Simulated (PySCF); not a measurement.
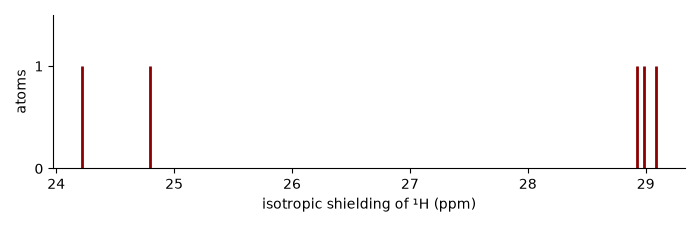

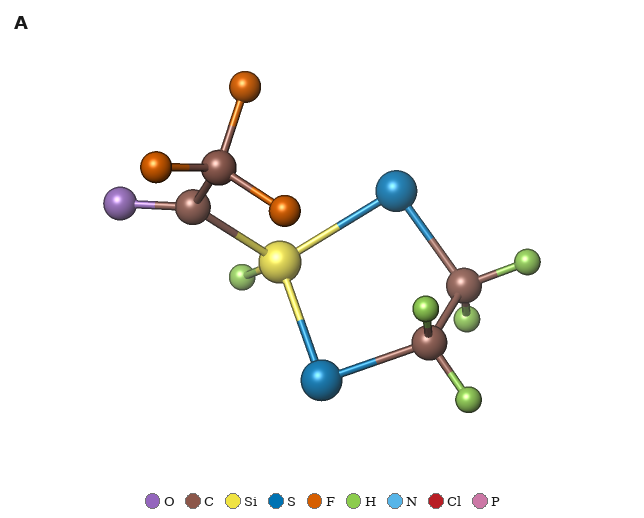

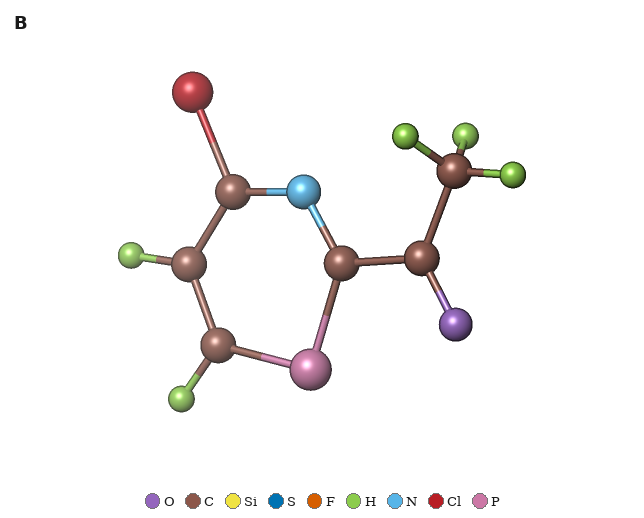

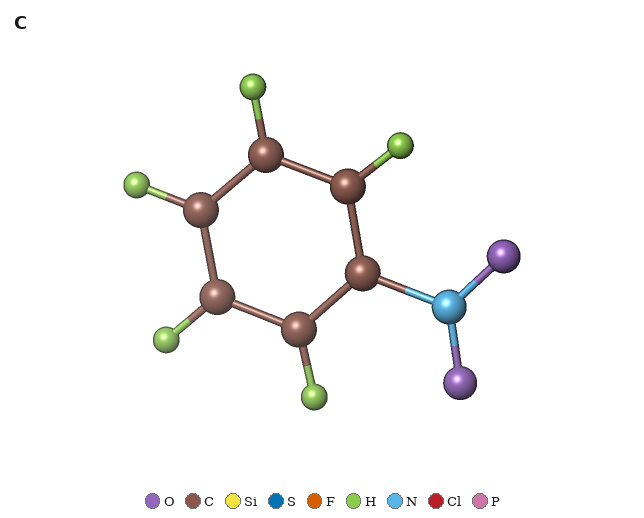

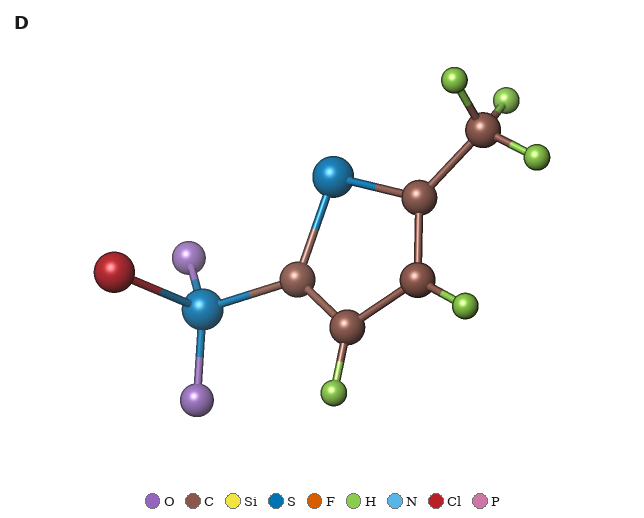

The sticks are computed shieldings of one of the molecules, for one fixed geometry (GFN2-xTB) without averaging over rotations. Low shielding means a high chemical shift. Method: GIAO PBE0/pcSseg-1 NMR shielding, non-relativistic, gas phase (PySCF 2.14.0).

Question: Match the spectrum to a structure.

Answer: D, `Cc1ccc(S(=O)(=O)Cl)s1`. Its 5 H atoms give lines at 24.22, 24.79, 28.93, 28.98, 29.09 ppm.

The geometry is semi-empirical. Around P, Si such bond lengths and angles can be off by a tenth of an ångström or more and by several degrees, and values that hang on the shape move with them.

Time and hardware: 4 timed runs behind this (PBE0/pcSseg-1 NMR shielding; inputs of 14 to 16 atoms) took 21 to 69 s of wall time each, on one thread of various Arm Neoverse and Intel Xeon processors. The hosts were shared, so the times are rough.
